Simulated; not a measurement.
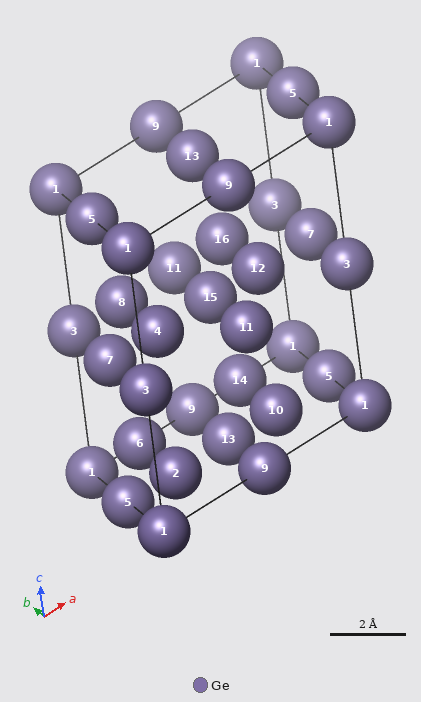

*The starting structure (spheres-only view of the cell of the calculation, seen slightly off an axis; atoms are numbered from 1 in the order of the input). An atom can appear more than once, as a periodic image.*

# Ge: molecular dynamics (part 1 of 2)

- system: Ge (16 atoms in the cell)
- method: DFT, PBE, plane waves, PAW, no spin polarisation

The structure was built on a prototype by a generator. The geometry comes from this level: r2SCAN. It belongs to a series of runs on one base structure; here: NVT, Nosé–Hoover thermostat at 1700 K. Figures and captions count atoms from 1; the log counts them from 0 in places.

**Input**
```yaml
crystal:
  lattice:
    - [0.0, 5.6737470243, 5.6737470243]
    - [5.6737470243, 0.0, 5.6737470243]
    - [5.6737470243, 5.6737470243, 0.0]
  atoms:
    - { symbol: Ge, position: [0.0, 0.0, 0.0] }
    - { symbol: Ge, position: [0.125, 0.125, 0.125] }
    - { symbol: Ge, position: [0.0, 0.0, 0.5] }
    - { symbol: Ge, position: [0.125, 0.125, 0.625] }
    - { symbol: Ge, position: [0.0, 0.5, 0.0] }
    - { symbol: Ge, position: [0.125, 0.625, 0.125] }
    - { symbol: Ge, position: [0.0, 0.5, 0.5] }
    - { symbol: Ge, position: [0.125, 0.625, 0.625] }
    - { symbol: Ge, position: [0.5, 0.0, 0.0] }
    - { symbol: Ge, position: [0.625, 0.125, 0.125] }
    - { symbol: Ge, position: [0.5, 0.0, 0.5] }
    - { symbol: Ge, position: [0.625, 0.125, 0.625] }
    - { symbol: Ge, position: [0.5, 0.5, 0.0] }
    - { symbol: Ge, position: [0.625, 0.625, 0.125] }
    - { symbol: Ge, position: [0.5, 0.5, 0.5] }
    - { symbol: Ge, position: [0.625, 0.625, 0.625] }
kpoints:
  mp_grid: { grid: [2, 2, 2] }
hamiltonian:
  xc: pbe
scf:
  occupations: { method: fermi_dirac, width: 0.146 }
md:
  ensemble: nvt_nose_hoover
  temperature: 1700
  timestep: 2.0
  n_steps: 30
  initial_velocities: maxwell_boltzmann
  seed: 8425
```

Command:
```bash
dft run input.yaml --threads 4 --pin off --max-ram 3686MiB --backend cpu --events-out ev --progress --plain --runs-dir out
```

**What the program printed**
```
Warning: md: disabling space-group detection — thermal motion breaks the input geometry's symmetry, so no spatial operation reduces the k-mesh or symmetrises the density; time reversal is kept, so that k and −k are solved as one point where they differ and the mesh holds both, and exact exchange and, on two spinor components, a DFT+U term hold to it where the run has them: on two components no moment then forms, and a state that bears one, which a typed moment (crystal.atoms[].spin; refused beside efield: under a hybrid functional) reaches, can lie lower, under hf by electronvolts; crystal.symmetry.detect: false (a key that needs symmetry detection or time reversal refuses this as the deck is read) with time_reversal: false beside it drops time reversal too
band count auto-derived: 138 (N_el = 224.0; filled up to band 112; 135 by the electrons, moments and atoms)
Engine: dft, aarch64-unknown-linux-gnu
Pseudopotentials: kind: paw
Pseudopotential: Ge, paw, valence charge 14, recommended cutoff 420 eV (normal), Ge.paw
Functional definition: PBE
  parameter kappa = 0.804
  parameter beta = 0.06672455060314922
  exchange = pbe_x(kappa = kappa, mu = beta*pi^2/3)
  correlation = pbe_c(beta = beta)
Crystal: 16 atoms, lattice volume = 365.292 Å³
Basis set: ecut = 420 eV, 7119 PW (Γ), exchange–correlation on 108×108×108 points (8 copies of the dense FFT grid, shifted against one another)
Bands: 138, of which v1, the nominal top of the filled ones, is band 112 counted from 1 (111 counted from 0)
Symmetry: 1 space group operations
k-points: 8
Non-local potential: Ge, projectors of the file, l = 0: 2, l = 1: 2, l = 2: 3, l = 3: 1
PAW form: soft (Blöchl's): semilocal exchange-correlation on the pseudo side does not see the compensation charge
PAW one-centre angular grid: Ge, 590 points (default); XC on 64 Gauss nodes
Initial density: superposition of atomic densities (neutral atoms: chi_scale 0, normalization atom), corrected by the library's trained network
Initial wavefunctions: pseudopotential atomic-orbital guess
Functional: x = pbe(κ = 0.804, μ = 0.2195149727645171), c = pbe(β = 0.06672455060314922)
SCF iter   1: F=—  HF=-68717.663468 eV  |F-HF|=—  |Δ(HF+E_count)|=         —  Δρ=1.24e-3  dr2=6.07e-3  ethr=1.77e-3  ⟨swp⟩=5.5  Hψ=3695  notcnv=0
preconditioner: auto → LDOS  [metal: Δε(μ)=0.044 eV  Ē_g=22.810 eV  σ=0.146 eV  W_gap=0.07  n_scr=112 (ndim 8)  ℏωp=29.1 eV  f_vac=0.082  D(μ)=3.23/eV (n_scr^D=14)  β→1.0]
SCF iter   2: F=—  HF=-68717.661766 eV  |F-HF|=—  |Δ(HF+E_count)|=   1.70e-3  Δρ=1.66e-3  dr2=5.19e-3  ethr=2.71e-6  ⟨swp⟩=2.0  Hψ=2173  notcnv=0
SCF iter   3: F=—  HF=-68717.655187 eV  |F-HF|=—  |Δ(HF+E_count)|=   6.58e-3  Δρ=1.96e-4  dr2=5.52e-5  ethr=2.32e-6  ⟨swp⟩=2.0  Hψ=1931  notcnv=0
SCF iter   4: F=—  HF=-68717.655059 eV  |F-HF|=—  |Δ(HF+E_count)|=   1.28e-4  Δρ=1.52e-5  dr2=6.69e-7  ethr=2.46e-8  ⟨swp⟩=2.0  Hψ=1902  notcnv=0
SCF iter   5: F=—  HF=-68717.655045 eV  |F-HF|=—  |Δ(HF+E_count)|=   1.45e-5  Δρ=8.29e-6  dr2=1.22e-7  ethr=2.98e-10  ⟨swp⟩=2.0  Hψ=1975  notcnv=0
SCF iter   6: F=—  HF=-68717.655045 eV  |F-HF|=—  |Δ(HF+E_count)|=   1.03e-7  Δρ=2.60e-6  dr2=1.61e-8  ethr=5.47e-11  ⟨swp⟩=2.0  Hψ=1931  notcnv=0
SCF iter   7: F=-68717.655045 eV  HF=-68717.655045 eV  |F-HF|=6.11e-10  |Δ(HF+E_count)|=   1.18e-8  Δρ=3.81e-7  dr2=4.37e-10  ethr=7.14e-12  ⟨swp⟩=4.0  Hψ=3165  notcnv=0
SCF 1 converged in 7 iterations: F = -68717.655045 eV  dr2 = 4.37e-10
  greatest PAW one-centre occupation: 0.998 electrons in one spin orbital (limit 2), on the Ge atom at site 9 (counted from 0), in its partial waves of l = 2
md step     0: t =     0.00 fs  T =  1700.0 K  F+E_penalty+E_count = -68717.65504475 eV  E_kin = 3.296130 eV  conserved = -68714.35891478 eV  (7 SCF iters)
Initial density: handed on by an earlier stage of this run
Initial wavefunctions: those handed on with the density
iter 1 solved again at ethr=2.10e-6 eV; its pass at ethr=3.10e-3 eV (dr2=4.71e-3 eV) is discarded
SCF iter   1: F=—  HF=-68717.635265 eV  |F-HF|=—  |Δ(HF+E_count)|=         —  Δρ=1.31e-3  dr2=3.34e-3  ethr=2.10e-6  ⟨swp⟩=2.0  Hψ=5262  notcnv=0
preconditioner: auto → LDOS  [metal: Δε(μ)=0.027 eV  Ē_g=22.786 eV  σ=0.146 eV  W_gap=0.05  n_scr=112 (ndim 8)  ℏωp=29.1 eV  f_vac=0.084  D(μ)=3.24/eV (n_scr^D=14)  β→1.0]
SCF iter   2: F=—  HF=-68717.635710 eV  |F-HF|=—  |Δ(HF+E_count)|=   4.45e-4  Δρ=4.56e-4  dr2=2.18e-3  ethr=1.49e-6  ⟨swp⟩=2.0  Hψ=2044  notcnv=0
SCF iter   3: F=—  HF=-68717.635121 eV  |F-HF|=—  |Δ(HF+E_count)|=   5.89e-4  Δρ=1.42e-4  dr2=2.26e-4  ethr=9.71e-7  ⟨swp⟩=2.1  Hψ=2025  notcnv=0
SCF iter   4: F=—  HF=-68717.635063 eV  |F-HF|=—  |Δ(HF+E_count)|=   5.76e-5  Δρ=3.75e-5  dr2=9.20e-6  ethr=1.01e-7  ⟨swp⟩=2.0  Hψ=1287  notcnv=0
SCF iter   5: F=—  HF=-68717.634993 eV  |F-HF|=—  |Δ(HF+E_count)|=   7.03e-5  Δρ=6.92e-6  dr2=1.48e-7  ethr=4.11e-9  ⟨swp⟩=2.9  Hψ=2243  notcnv=0
SCF iter   6: F=—  HF=-68717.634993 eV  |F-HF|=—  |Δ(HF+E_count)|=   1.20e-7  Δρ=2.27e-6  dr2=1.79e-8  ethr=7.14e-12  ⟨swp⟩=4.0  Hψ=3849  notcnv=0
SCF iter   7: F=-68717.634993 eV  HF=-68717.634993 eV  |F-HF|=1.06e-9  |Δ(HF+E_count)|=   1.80e-9  Δρ=5.39e-7  dr2=8.92e-10  ethr=7.14e-12  ⟨swp⟩=4.0  Hψ=3177  notcnv=0
SCF 2 converged in 7 iterations: F = -68717.634993 eV  dr2 = 8.92e-10
  greatest PAW one-centre occupation: 0.998 electrons in one spin orbital (limit 2), on the Ge atom at site 14 (counted from 0), in its partial waves of l = 2
md step     1: t =     2.00 fs  T =  1689.7 K  F+E_penalty+E_count = -68717.63499299 eV  E_kin = 3.276080 eV  conserved = -68714.35891520 eV  (7 SCF iters)
[... from here on the SCF iterations and repeated set-up lines of each step are left out, up to the last step ...]
SCF 3 converged in 7 iterations: F = -68717.575198 eV  dr2 = 9.56e-10
md step     2: t =     4.00 fs  T =  1658.9 K  F+E_penalty+E_count = -68717.57519811 eV  E_kin = 3.216397 eV  conserved = -68714.35882489 eV  (7 SCF iters)
SCF 4 converged in 7 iterations: F = -68717.477298 eV  dr2 = 9.89e-10
md step     3: t =     6.00 fs  T =  1608.5 K  F+E_penalty+E_count = -68717.47729751 eV  E_kin = 3.118764 eV  conserved = -68714.35864255 eV  (7 SCF iters)
SCF 5 converged in 7 iterations: F = -68717.344392 eV  dr2 = 1.04e-9
md step     4: t =     8.00 fs  T =  1540.2 K  F+E_penalty+E_count = -68717.34439200 eV  E_kin = 2.986348 eV  conserved = -68714.35836997 eV  (7 SCF iters)
SCF 6 converged in 4 iterations: F = -68717.181007 eV  dr2 = 6.08e-9
md step     5: t =    10.00 fs  T =  1456.4 K  F+E_penalty+E_count = -68717.18100695 eV  E_kin = 2.823748 eV  conserved = -68714.35801216 eV  (4 SCF iters)
SCF 7 converged in 3 iterations: F = -68716.992996 eV  dr2 = 3.81e-9
md step     6: t =    12.00 fs  T =  1360.0 K  F+E_penalty+E_count = -68716.99299630 eV  E_kin = 2.636887 eV  conserved = -68714.35757870 eV  (3 SCF iters)
SCF 8 converged in 3 iterations: F = -68716.787377 eV  dr2 = 2.62e-9
md step     7: t =    14.00 fs  T =  1254.7 K  F+E_penalty+E_count = -68716.78737730 eV  E_kin = 2.432834 eV  conserved = -68714.35708472 eV  (3 SCF iters)
SCF 9 converged in 3 iterations: F = -68716.572085 eV  dr2 = 1.79e-9
md step     8: t =    16.00 fs  T =  1144.7 K  F+E_penalty+E_count = -68716.57208503 eV  E_kin = 2.219549 eV  conserved = -68714.35655092 eV  (3 SCF iters)
SCF 10 converged in 3 iterations: F = -68716.355641 eV  dr2 = 1.03e-9
md step     9: t =    18.00 fs  T =  1034.4 K  F+E_penalty+E_count = -68716.35564090 eV  E_kin = 2.005545 eV  conserved = -68714.35600346 eV  (3 SCF iters)
SCF 11 converged in 6 iterations: F = -68716.146740 eV  dr2 = 1.51e-8
md step    10: t =    20.00 fs  T =   928.1 K  F+E_penalty+E_count = -68716.14673989 eV  E_kin = 1.799481 eV  conserved = -68714.35547319 eV  (6 SCF iters)
SCF 12 converged in 4 iterations: F = -68715.953776 eV  dr2 = 1.05e-9
md step    11: t =    22.00 fs  T =   830.2 K  F+E_penalty+E_count = -68715.95377617 eV  E_kin = 1.609690 eV  conserved = -68714.35499234 eV  (4 SCF iters)
SCF 13 converged in 3 iterations: F = -68715.784343 eV  dr2 = 4.71e-9
md step    12: t =    24.00 fs  T =   744.6 K  F+E_penalty+E_count = -68715.78434302 eV  E_kin = 1.443705 eV  conserved = -68714.35459167 eV  (3 SCF iters)
SCF 14 converged in 2 iterations: F = -68715.644758 eV  dr2 = 1.50e-8
md step    13: t =    26.00 fs  T =   674.5 K  F+E_penalty+E_count = -68715.64475777 eV  E_kin = 1.307791 eV  conserved = -68714.35429722 eV  (2 SCF iters)
SCF 15 converged in 3 iterations: F = -68715.539669 eV  dr2 = 6.47e-10
md step    14: t =    28.00 fs  T =   622.3 K  F+E_penalty+E_count = -68715.53966878 eV  E_kin = 1.206584 eV  conserved = -68714.35412607 eV  (3 SCF iters)
SCF 16 converged in 3 iterations: F = -68715.471796 eV  dr2 = 6.19e-9
md step    15: t =    30.00 fs  T =   589.4 K  F+E_penalty+E_count = -68715.47179629 eV  E_kin = 1.142837 eV  conserved = -68714.35408403 eV  (3 SCF iters)
SCF 17 converged in 2 iterations: F = -68715.441842 eV  dr2 = 8.57e-9
md step    16: t =    32.00 fs  T =   576.3 K  F+E_penalty+E_count = -68715.44184222 eV  E_kin = 1.117347 eV  conserved = -68714.35416482 eV  (2 SCF iters)
SCF 18 converged in 3 iterations: F = -68715.448575 eV  dr2 = 1.93e-9
md step    17: t =    34.00 fs  T =   582.3 K  F+E_penalty+E_count = -68715.44857499 eV  E_kin = 1.129033 eV  conserved = -68714.35435223 eV  (3 SCF iters)
SCF 19 converged in 3 iterations: F = -68715.489068 eV  dr2 = 2.43e-9
md step    18: t =    36.00 fs  T =   606.1 K  F+E_penalty+E_count = -68715.48906763 eV  E_kin = 1.175170 eV  conserved = -68714.35462287 eV  (3 SCF iters)
SCF 20 converged in 3 iterations: F = -68715.559044 eV  dr2 = 1.19e-9
md step    19: t =    38.00 fs  T =   645.6 K  F+E_penalty+E_count = -68715.55904443 eV  E_kin = 1.251717 eV  conserved = -68714.35495001 eV  (3 SCF iters)
SCF 21 converged in 6 iterations: F = -68715.653279 eV  dr2 = 2.90e-9
md step    20: t =    40.00 fs  T =   698.2 K  F+E_penalty+E_count = -68715.65327885 eV  E_kin = 1.353694 eV  conserved = -68714.35530754 eV  (6 SCF iters)
SCF 22 converged in 3 iterations: F = -68715.765990 eV  dr2 = 1.04e-8
md step    21: t =    42.00 fs  T =   761.0 K  F+E_penalty+E_count = -68715.76598968 eV  E_kin = 1.475562 eV  conserved = -68714.35567228 eV  (3 SCF iters)
SCF 23 converged in 3 iterations: F = -68715.891193 eV  dr2 = 2.73e-9
md step    22: t =    44.00 fs  T =   831.2 K  F+E_penalty+E_count = -68715.89119305 eV  E_kin = 1.611552 eV  conserved = -68714.35602596 eV  (3 SCF iters)
SCF 24 converged in 3 iterations: F = -68716.022987 eV  dr2 = 1.49e-9
md step    23: t =    46.00 fs  T =   905.6 K  F+E_penalty+E_count = -68716.02298718 eV  E_kin = 1.755933 eV  conserved = -68714.35635559 eV  (3 SCF iters)
SCF 25 converged in 2 iterations: F = -68716.155763 eV  dr2 = 1.26e-8
md step    24: t =    48.00 fs  T =   981.6 K  F+E_penalty+E_count = -68716.15576322 eV  E_kin = 1.903218 eV  conserved = -68714.35665262 eV  (2 SCF iters)
SCF 26 converged in 3 iterations: F = -68716.284348 eV  dr2 = 8.09e-10
md step    25: t =    50.00 fs  T =  1056.4 K  F+E_penalty+E_count = -68716.28434838 eV  E_kin = 2.048293 eV  conserved = -68714.35691230 eV  (3 SCF iters)
SCF 27 converged in 3 iterations: F = -68716.404095 eV  dr2 = 7.71e-9
md step    26: t =    52.00 fs  T =  1127.7 K  F+E_penalty+E_count = -68716.40409461 eV  E_kin = 2.186509 eV  conserved = -68714.35713249 eV  (3 SCF iters)
SCF 28 converged in 2 iterations: F = -68716.510929 eV  dr2 = 9.84e-9
md step    27: t =    54.00 fs  T =  1193.3 K  F+E_penalty+E_count = -68716.51092934 eV  E_kin = 2.313732 eV  conserved = -68714.35731234 eV  (2 SCF iters)
SCF 29 converged in 3 iterations: F = -68716.601382 eV  dr2 = 9.43e-10
md step    28: t =    56.00 fs  T =  1251.4 K  F+E_penalty+E_count = -68716.60138161 eV  E_kin = 2.426374 eV  conserved = -68714.35745152 eV  (3 SCF iters)
SCF 30 converged in 3 iterations: F = -68716.672595 eV  dr2 = 2.89e-9
md step    29: t =    58.00 fs  T =  1300.4 K  F+E_penalty+E_count = -68716.67259458 eV  E_kin = 2.521411 eV  conserved = -68714.35755016 eV  (3 SCF iters)
iter 1 solved again at ethr=1.43e-6 eV; its pass at ethr=3.10e-3 eV (dr2=3.21e-3 eV) is discarded
SCF iter   1: F=—  HF=-68716.722510 eV  |F-HF|=—  |Δ(HF+E_count)|=         —  Δρ=1.12e-3  dr2=2.47e-3  ethr=1.43e-6  ⟨swp⟩=2.1  Hψ=5285  notcnv=0
preconditioner: auto → LDOS  [metal: Δε(μ)=0.091 eV  Ē_g=22.697 eV  σ=0.146 eV  W_gap=0.15  n_scr=112 (ndim 8)  ℏωp=29.1 eV  f_vac=0.064  D(μ)=3.33/eV (n_scr^D=14)  β→1.0]
SCF iter   2: F=—  HF=-68716.722829 eV  |F-HF|=—  |Δ(HF+E_count)|=   3.19e-4  Δρ=4.06e-4  dr2=1.58e-3  ethr=1.10e-6  ⟨swp⟩=2.0  Hψ=2034  notcnv=0
SCF iter   3: F=—  HF=-68716.722374 eV  |F-HF|=—  |Δ(HF+E_count)|=   4.55e-4  Δρ=1.10e-4  dr2=1.14e-4  ethr=7.05e-7  ⟨swp⟩=2.0  Hψ=2022  notcnv=0
SCF iter   4: F=—  HF=-68716.722356 eV  |F-HF|=—  |Δ(HF+E_count)|=   1.75e-5  Δρ=2.81e-5  dr2=5.68e-6  ethr=5.08e-8  ⟨swp⟩=2.1  Hψ=1416  notcnv=0
SCF iter   5: F=—  HF=-68716.722331 eV  |F-HF|=—  |Δ(HF+E_count)|=   2.49e-5  Δρ=5.41e-6  dr2=7.46e-8  ethr=2.54e-9  ⟨swp⟩=3.0  Hψ=2292  notcnv=0
SCF iter   6: F=-68716.722331 eV  HF=-68716.722331 eV  |F-HF|=3.51e-9  |Δ(HF+E_count)|=   8.46e-8  Δρ=1.73e-6  dr2=1.03e-8  ethr=7.14e-12  ⟨swp⟩=4.0  Hψ=3841  notcnv=0
SCF 31 converged in 6 iterations: F = -68716.722331 eV  dr2 = 1.03e-8
md step    30: t =    60.00 fs  T =  1339.1 K  F+E_penalty+E_count = -68716.72233118 eV  E_kin = 2.596398 eV  conserved = -68714.35761008 eV  (6 SCF iters)
```

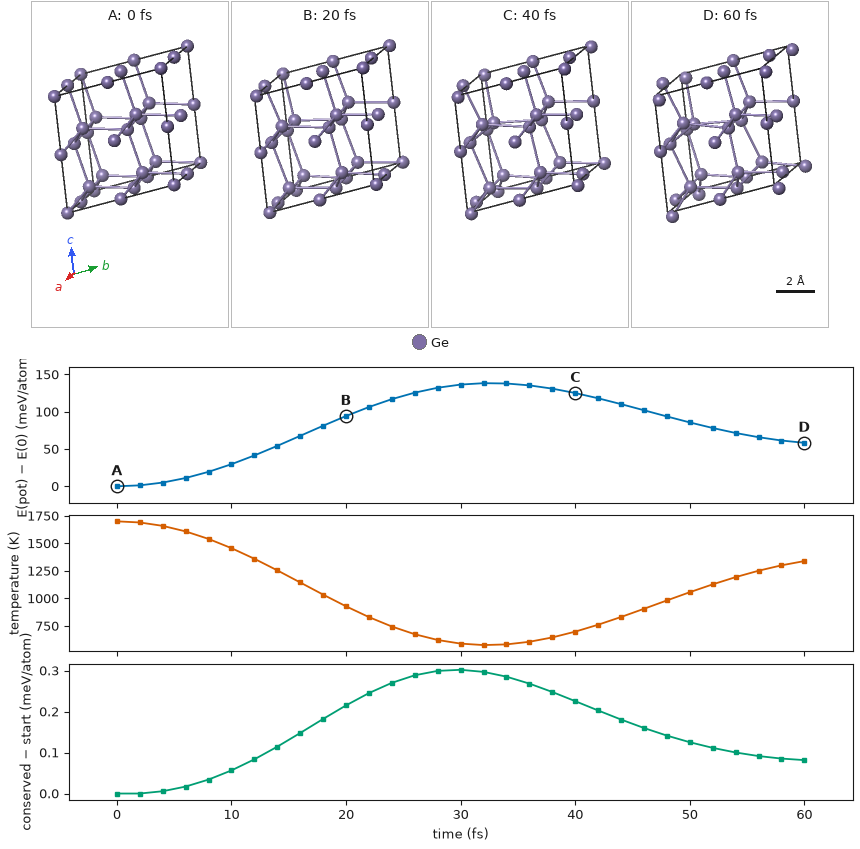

*Frames of the molecular dynamics (ball-and-stick, reduced simulation cell, seen slightly off an axis) above the curves, on which the letters mark them.*

The trajectory kept here has 31 frames over 60 fs. The temperature starts at 1700 K, ranges from 576 to 1700 K and averages 903 K over the second half. The potential energy ends 58.3 meV/atom above its first value. The conserved quantity stays within 0.3 meV/atom. With the common drift removed, the root-mean-square displacement is 0.25 Å.

```
SCF converged after 6 iterations
Free energy (F): -68716.722331 eV
Harris-Foulkes:  -68716.722331 eV  (|F-HF|=3.51e-9)
Internal energy: -68716.481256 eV  (E = F + TS)
E sigma→0 (E₀):  -68716.601794 eV
Entropy (-TS):   -0.241075 eV (-15.067 meV/atom)
Fermi energy:    8.363147 eV
--- Per-component energies (eV) ---
  E_band       = -2397.913940
  E_kinetic    = 1784.942118
  E_local      = -39493.416654  (includes V_loc(G=0)·N_el)
  E_nonlocal   = 6696.193082
  E_hartree    = 17327.074714
  E_xc         = -1208.429123
  E_vxc        = -1032.812549  (∫ρ·V_xc dr)
  E_paw        = -32317.923716  (= ΣΔE_a)
  E_vpaw       = -5006.971233  (= ΣTr[D̂ρ^β])
  E_aug_tail   = 0.005220  (compensation charges beyond the density's cutoff)
  E_ewald      = -21504.926897
  E_smearing   = -0.241075  (= −TS)
  E_closure    = 0.000000  (closes the sum)
  Σ components = -68716.722331   (vs F -68716.722331, Δ=0.00e0)
```

The PBE dynamics run behind this (16 atoms in its input) took 2.8 min on 4 threads of Arm Neoverse V1, with a peak memory of 1.6 GiB. The host was shared, and the program was a development build.
